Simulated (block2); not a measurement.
# DMRG/3-21G run of BCl (SMILES [B]Cl)

What is the vertical ionisation energy of BCl at DMRG/3-21G? 

The results are computed with block2 0.5.4.

3 further runs of the same task are left out: 1 that didn't finish, 2 set aside as unsound or not needed.

## (1) The structure to begin with

The species is BCl (2 atoms), meant as a singlet with charge 0. As SMILES, `[B]Cl`. Geometry: relaxed at GFN2-xTB.

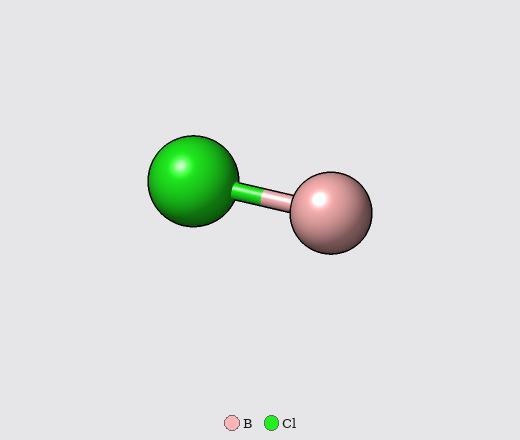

The structure, seen from a chosen angle (boron pink, chlorine green).

## (2) The energy at DMRG/3-21G

File integrals.py:

```python
from pyscf import ao2mo, cc, dft, gto, mcscf, mp, scf
from pyscf.tools import fcidump

mol = gto.M(atom="mol.xyz", basis="3-21g", spin=0, verbose=3, max_memory=2000)
print("nao = %d" % (mol.nao))
mf = scf.RHF(mol)
mf.conv_tol = 1e-10
mf.max_cycle = 200
mf.kernel()
if not mf.converged:
    mf = mf.newton().run(mf.mo_coeff, mf.mo_occ)
print(f"reference energy = {mf.e_tot:.10f}")
# MP2, CCSD and CCSD(T) with the same frozen core
ref = mf
pt = mp.MP2(ref, frozen=6).run()
mycc = cc.CCSD(ref, frozen=6)
mycc.max_cycle = 150
mycc.kernel()
print("E(MP2) = %.10f" % (pt.e_tot))
if mycc.converged:
    print(f"E(CCSD) = {mycc.e_tot:.10f}")
    print("CCSD(T) total energy = %.10f" % (mycc.e_tot + mycc.ccsd_t()))
    print(f"T1 = {mycc.get_t1_diagnostic():.4f}")
# a few density functionals on the same geometry and basis
ks = dft.RKS(mol, xc="b3lyp").set(conv_tol=1e-9, verbose=3).run()
if ks.converged:
    print(f"E(B3LYP) = {ks.e_tot:.8f}")
ks = dft.RKS(mol, xc="tpss").set(conv_tol=1e-9, verbose=3).run()
if ks.converged:
    print(f"E(TPSS) = {ks.e_tot:.8f}")
ks = dft.RKS(mol, xc="tpssh").set(conv_tol=1e-9, verbose=3).run()
if ks.converged:
    print("E(TPSSh) = %.8f" % (ks.e_tot))
ks = dft.RKS(mol, xc="blyp").set(conv_tol=1e-9, verbose=3).run()
if ks.converged:
    print(f"E(BLYP) = {ks.e_tot:.8f}")
# FCIDUMP for the DMRG program
cas = mcscf.CASCI(mf, 16, 10)
h1, ecore = cas.get_h1eff()
fcidump.from_integrals("FCIDUMP", h1, cas.get_h2eff(), 16, 10, nuc=ecore, ms=0)
```

File block.conf:

```
sym c1
orbitals FCIDUMP
nelec 10
spin 0
irrep 1
occ 2 2 2 2 2 0 0 0 0 0 0 0 0 0 0 0
cbias 0.2
schedule
0 100 1E-09 1E-04
4 150 1E-09 1E-04
6 200 1E-09 1E-05
10 200 1E-10 0.0
end
maxiter 16
sweep_tol 1E-06
fiedler
mem 1g
num_thrds 1
prefix ./tmp
outputlevel 2
onepdm
```

Launch:

```bash
$ python integrals.py && block2main block.conf
```

Log:

```text
$ python integrals.py
nao = 22
converged SCF energy = -481.754028276996
reference energy = -481.7540282770
E(RMP2) = -481.841127132971  E_corr = -0.0870988559745466
E(SCS-RMP2) = -481.842074737944  E_corr = -0.0880464609478149
E(CCSD) = -481.8612155807464  E_corr = -0.1071873037499737
E(MP2) = -481.8411271330
E(CCSD) = -481.8612155807
CCSD(T) correction = -0.00349493644883469
CCSD(T) total energy = -481.8647105172
T1 = 0.0163
converged SCF energy = -482.611013002442
E(B3LYP) = -482.61101300
converged SCF energy = -482.619098994358
E(TPSS) = -482.61909899
converged SCF energy = -482.612077264581
E(TPSSh) = -482.61207726
converged SCF energy = -482.576330805584
E(BLYP) = -482.57633081

$ block2main block.conf

********************************** INPUT START **********************************
sym                                                             c1
orbitals                                                   FCIDUMP
nelec                                                           10
spin                                                             0
irrep                                                            1
occ                                2 2 2 2 2 0 0 0 0 0 0 0 0 0 0 0
cbias                                                          0.2
maxiter                                                         16
sweep_tol                                                    1E-06
fiedler
mem                                                             1g
num_thrds                                                        1
prefix                                                       ./tmp
outputlevel                                                      2
onepdm
schedule                  Sweep   0-   3 : Mmps =   100 Noise =    0.0001 DavTol =     1e-09
[... 57 lines left out ...]
 --> Site =    6-   7 .. Mmps =  100 Ndav =  36 E =   -477.2621631629 Error = 5.75e-06 FLOPS = 3.57e+09 Tdav = 1.45 T = 1.54
[... 30 lines left out ...]
 <-- Site =    1-   2 .. Mmps =   62 Ndav =   1 E =   -481.8450755944 Error = 9.46e-15 FLOPS = 1.52e+09 Tdav = 0.00 T = 0.01
[... 39 lines left out ...]
 <-- Site =    9-  10 .. Mmps =  100 Ndav =   5 E =   -481.8633528695 Error = 9.16e-06 FLOPS = 4.14e+09 Tdav = 0.23 T = 0.30
[... 30 lines left out ...]
 --> Site =   12-  13 .. Mmps =  150 Ndav =   1 E =   -481.8646354628 Error = 4.97e-10 FLOPS = 2.12e+09 Tdav = 0.00 T = 0.04
[... 39 lines left out ...]
 --> Site =    4-   5 .. Mmps =  200 Ndav =   3 E =   -481.8646801481 Error = 1.18e-09 FLOPS = 4.11e+09 Tdav = 0.11 T = 0.17
[... 30 lines left out ...]
 <-- Site =    3-   4 .. Mmps =  200 Ndav =   2 E =   -481.8649344507 Error = 1.88e-09 FLOPS = 3.23e+09 Tdav = 0.05 T = 0.15
[... 39 lines left out ...]
 <-- Site =   11-  12 .. Mmps =  126 Ndav =   2 E =   -481.8649501363 Error = 0.00e+00 FLOPS = 3.44e+09 Tdav = 0.06 T = 0.10
[... 30 lines left out ...]
 --> Site =   10-  11 .. Mmps =  200 Ndav =   4 E =   -481.8649610608 Error = 5.51e-08 FLOPS = 4.37e+09 Tdav = 0.50 T = 0.61
[... 39 lines left out ...]
 --> Site =    2-   3 .. Mmps =   35 Ndav =   1 E =   -481.8649625054 Error = 0.00e+00 FLOPS = 2.15e+09 Tdav = 0.00 T = 0.02
[... 30 lines left out ...]
 <-- Site =    5-   6 .. Mmps =  200 Ndav =   5 E =   -481.8649664020 Error = 4.32e-07 FLOPS = 4.45e+09 Tdav = 0.90 T = 1.04
[... 64 lines left out ...]
 --> Site =    9-  10 .. Nterms =           13 Error =  0.000000000000/ 0.000000000000 FLOPS = 4.46e+09 Tmult = 0.01 T = 0.02
 --> Site =   10-  11 .. Nterms =           11 Error =  0.000000000000/ 0.000000000000 FLOPS = 4.02e+09 Tmult = 0.00 T = 0.02
 --> Site =   11-  12 .. Nterms =            9 Error =  0.000000000000/ 0.000000000000 FLOPS = 3.01e+09 Tmult = 0.00 T = 0.01
 --> Site =   12-  13 .. Nterms =            7 Error =  0.000000000000/ 0.000000000000 FLOPS = 1.81e+09 Tmult = 0.00 T = 0.01
 --> Site =   13-  14 .. Nterms =            5 Error =  0.000000000000/ 0.000000000000 FLOPS = 9.51e+08 Tmult = 0.00 T = 0.01
 --> Site =   14-  15 .. Nterms =            4 Error =  0.000000000000/ 0.000000000000 FLOPS = 3.14e+08 Tmult = 0.00 T = 0.00
[... 7 lines left out ...]
NPDM Sorting | Nsites =    16 | Nmaxops =  2 | DotSite = 2 | SymbolFree = T | Compressed = T | LowMem = F | Mem = 2.00 KB
 Site =     0 ..  T = 0.000
 Site =     1 ..  T = 0.000
 Site =     2 ..  T = 0.000
 Site =     3 ..  T = 0.000
 Site =     4 ..  T = 0.000
 Site =     5 ..  T = 0.000
 Site =     6 ..  T = 0.000
 Site =     7 ..  T = 0.000
 Site =     8 ..  T = 0.000
 Site =     9 ..  T = 0.000
 Site =    10 ..  T = 0.000
 Site =    11 ..  T = 0.000
 Site =    12 ..  T = 0.000
 Site =    13 ..  T = 0.000
 Site =    14 ..  T = 0.000
Ttotal =      0.001

DMRG OCC =   1.991 1.974 1.976 1.976 1.887 0.063 0.063 0.013 0.008 0.004 0.004 0.009 0.008 0.008 0.009 0.005
```

Run time: 2.2 min. Hardware: 1 thread of Arm Neoverse V2, shared host; peak memory 0.3 GiB.

## (3) The doublet cation: a single-point energy at DMRG/3-21G

File integrals.py:

```python
from pyscf import ao2mo, cc, dft, gto, mcscf, mp, scf
from pyscf.tools import fcidump

geom = "mol.xyz"
mol = gto.M(
    atom=geom,
    basis="3-21g",
    charge=1,
    spin=1,
    verbose=3,
    max_memory=2000,
)
print("nao                      = %d" % (mol.nao))
mf = scf.ROHF(mol)
mf.conv_tol = 1e-10
mf.max_cycle = 200
mf.kernel()
if not mf.converged:
    mf = mf.newton().run(mf.mo_coeff, mf.mo_occ)
print(f"E(SCF)                   = {mf.e_tot:.10f}")
# MP2, CCSD and CCSD(T) with the same frozen core
ref = scf.UHF(mol).run(mf.make_rdm1(), conv_tol=1e-10)
pt = mp.MP2(ref, frozen=6).run()
mycc = cc.CCSD(ref, frozen=6)
mycc.max_cycle = 150
mycc.kernel()
print(f"MP2 total energy         = {pt.e_tot:.10f}")
if mycc.converged:
    print(f"E(CCSD)                  = {mycc.e_tot:.10f}")
    print(f"E(CCSD(T))               = {mycc.e_tot + mycc.ccsd_t():.10f}")
# a few density functionals on the same geometry and basis
ks = dft.UKS(mol, xc="b3lyp").set(conv_tol=1e-9, verbose=3).run(mf.make_rdm1())
if ks.converged:
    print(f"E(B3LYP)                 = {ks.e_tot:.8f}")
ks = dft.UKS(mol, xc="tpss").set(conv_tol=1e-9, verbose=3).run(mf.make_rdm1())
if ks.converged:
    print("E(TPSS)                  = %.8f" % (ks.e_tot))
ks = dft.UKS(mol, xc="tpssh").set(conv_tol=1e-9, verbose=3).run(mf.make_rdm1())
if ks.converged:
    print(f"E(TPSSh)                 = {ks.e_tot:.8f}")
ks = dft.UKS(mol, xc="blyp").set(conv_tol=1e-9, verbose=3).run(mf.make_rdm1())
if ks.converged:
    print(f"E(BLYP)                  = {ks.e_tot:.8f}")
# natural orbitals of MP2 give a compact matrix product state
occ_no, mo = mcscf.addons.make_natural_orbitals(mp.MP2(mf.to_uhf(), frozen=6).run())
mf.mo_coeff = mo
# FCIDUMP for the DMRG program
cas = mcscf.CASCI(mf, 16, 9)
h1, ecore = cas.get_h1eff()
fcidump.from_integrals("FCIDUMP", h1, cas.get_h2eff(), 16, 9, nuc=ecore, ms=1)
```

File block.conf:

```
sym c1
orbitals FCIDUMP
nelec 9
spin 1
irrep 1
schedule
0 50 1E-09 1E-04
2 75 1E-09 1E-04
6 100 1E-09 1E-05
8 100 1E-10 0.0
end
maxiter 14
sweep_tol 1E-06
fiedler
mem 1g
num_thrds 1
prefix ./tmp
outputlevel 2
onepdm
```

Launch:

```bash
$ python integrals.py && block2main block.conf
```

Log:

```text
$ python integrals.py
nao                      = 22
converged SCF energy = -481.42598272195
E(SCF)                   = -481.4259827219
converged SCF energy = -481.427882798756  <S^2> = 0.76719418  2S+1 = 2.0171209
E(UMP2) = -481.508963771985  E_corr = -0.0810809732293311
E(SCS-UMP2) = -481.506277626944  E_corr = -0.0783948281880891
E(UCCSD) = -481.5195882882321  E_corr = -0.09170548947644544
MP2 total energy         = -481.5089637720
E(CCSD)                  = -481.5195882882
UCCSD(T) correction = -0.00462281636081877
E(CCSD(T))               = -481.5242111046
converged SCF energy = -482.250253544556  <S^2> = 0.75724091  2S+1 = 2.0072279
E(B3LYP)                 = -482.25025354
converged SCF energy = -482.26344770885  <S^2> = 0.76028681  2S+1 = 2.0102605
E(TPSS)                  = -482.26344771
converged SCF energy = -482.254822495691  <S^2> = 0.76021449  2S+1 = 2.0101885
E(TPSSh)                 = -482.25482250
converged SCF energy = -482.225263315246  <S^2> = 0.75686909  2S+1 = 2.0068573
E(BLYP)                  = -482.22526332
E(UMP2) = -481.50632338483  E_corr = -0.0803406628803249
E(SCS-UMP2) = -481.504232191538  E_corr = -0.0782494695882889

$ block2main block.conf

[... 77 lines left out ...]
 --> Site =   11-  12 .. Mmps =   50 Ndav =  26 E =   -481.4804383991 Error = 4.85e-05 FLOPS = 2.48e+09 Tdav = 0.19 T = 0.22
[... 25 lines left out ...]
 <-- Site =    1-   2 .. Mmps =   42 Ndav =   1 E =   -481.5151970208 Error = 2.11e-15 FLOPS = 6.86e+08 Tdav = 0.00 T = 0.01
[... 34 lines left out ...]
 <-- Site =   14-  15 .. Mmps =    3 Ndav =   1 E =   -481.5210166706 Error = 0.00e+00 FLOPS = 7.53e+08 Tdav = 0.00 T = 0.00
[... 25 lines left out ...]
 --> Site =    2-   3 .. Mmps =   22 Ndav =   1 E =   -481.5222364586 Error = 0.00e+00 FLOPS = 1.12e+09 Tdav = 0.00 T = 0.01
[... 25 lines left out ...]
 <-- Site =   10-  11 .. Mmps =   75 Ndav =   7 E =   -481.5219895387 Error = 2.57e-05 FLOPS = 3.78e+09 Tdav = 0.29 T = 0.34
[... 25 lines left out ...]
 --> Site =    6-   7 .. Mmps =  100 Ndav =   6 E =   -481.5225939884 Error = 1.81e-06 FLOPS = 3.75e+09 Tdav = 0.27 T = 0.35
[... 25 lines left out ...]
 <-- Site =    6-   7 .. Mmps =  100 Ndav =   6 E =   -481.5235692033 Error = 3.68e-06 FLOPS = 4.02e+09 Tdav = 0.45 T = 0.56
[... 25 lines left out ...]
 --> Site =   10-  11 .. Mmps =  100 Ndav =   8 E =   -481.5234353767 Error = 5.02e-05 FLOPS = 4.09e+09 Tdav = 0.73 T = 0.77
[... 25 lines left out ...]
 <-- Site =    2-   3 .. Mmps =   44 Ndav =   3 E =   -481.5238292113 Error = 2.79e-15 FLOPS = 2.23e+09 Tdav = 0.01 T = 0.03
[... 25 lines left out ...]
 --> Site =   14-  15 .. Mmps =    4 Ndav =   1 E =   -481.5234090692 Error = 8.27e-17 FLOPS = 1.09e+08 Tdav = 0.00 T = 0.00
[... 59 lines left out ...]
 <-- Site =    5-   6 .. Nterms =           21 Error =  0.000000118909/ 0.000000000000 FLOPS = 3.27e+09 Tmult = 0.00 T = 0.01
 <-- Site =    4-   5 .. Nterms =           23 Error =  0.000000002189/ 0.000000000000 FLOPS = 2.59e+09 Tmult = 0.00 T = 0.01
 <-- Site =    3-   4 .. Nterms =           25 Error =  0.000000000000/ 0.000000000000 FLOPS = 1.96e+09 Tmult = 0.00 T = 0.01
 <-- Site =    2-   3 .. Nterms =           27 Error =  0.000000000000/ 0.000000000000 FLOPS = 1.41e+09 Tmult = 0.00 T = 0.01
 <-- Site =    1-   2 .. Nterms =           29 Error =  0.000000000000/ 0.000000000000 FLOPS = 1.00e+09 Tmult = 0.00 T = 0.01
 <-- Site =    0-   1 .. Nterms =           31 Error =  0.000000000000/ 0.000000000000 FLOPS = 9.34e+08 Tmult = 0.00 T = 0.01
[... 7 lines left out ...]
NPDM Sorting | Nsites =    16 | Nmaxops =  2 | DotSite = 2 | SymbolFree = T | Compressed = T | LowMem = F | Mem = 2.00 KB
 Site =     0 ..  T = 0.000
 Site =     1 ..  T = 0.000
 Site =     2 ..  T = 0.000
 Site =     3 ..  T = 0.000
 Site =     4 ..  T = 0.000
 Site =     5 ..  T = 0.000
 Site =     6 ..  T = 0.000
 Site =     7 ..  T = 0.000
 Site =     8 ..  T = 0.000
 Site =     9 ..  T = 0.000
 Site =    10 ..  T = 0.000
 Site =    11 ..  T = 0.000
 Site =    12 ..  T = 0.000
 Site =    13 ..  T = 0.000
 Site =    14 ..  T = 0.000
Ttotal =      0.001

DMRG OCC =   1.992 1.967 1.955 1.955 0.995 0.043 0.043 0.023 0.007 0.007 0.007 0.003 0.002 0.001 0.001 0.001
```

Wall time 44 s (1 thread of Arm Neoverse V2, shared host); peak memory 0.22 GiB.

## (4) Outcome

At DMRG/3-21G, 6 core orbitals frozen:

```
                                          quantity          value
                   run 1, DMRG/3-21G: total energy  -481.86501 Eh
 run 1, DMRG/3-21G: T1 diagnostic of the CCSD step          0.016
                      doublet cation: total energy  -481.52391 Eh
vertical ionisation energy (to the doublet cation)       9.282 eV
```

What this shows: Removing an electron at fixed nuclei costs 9.28 eV (896 kJ/mol).
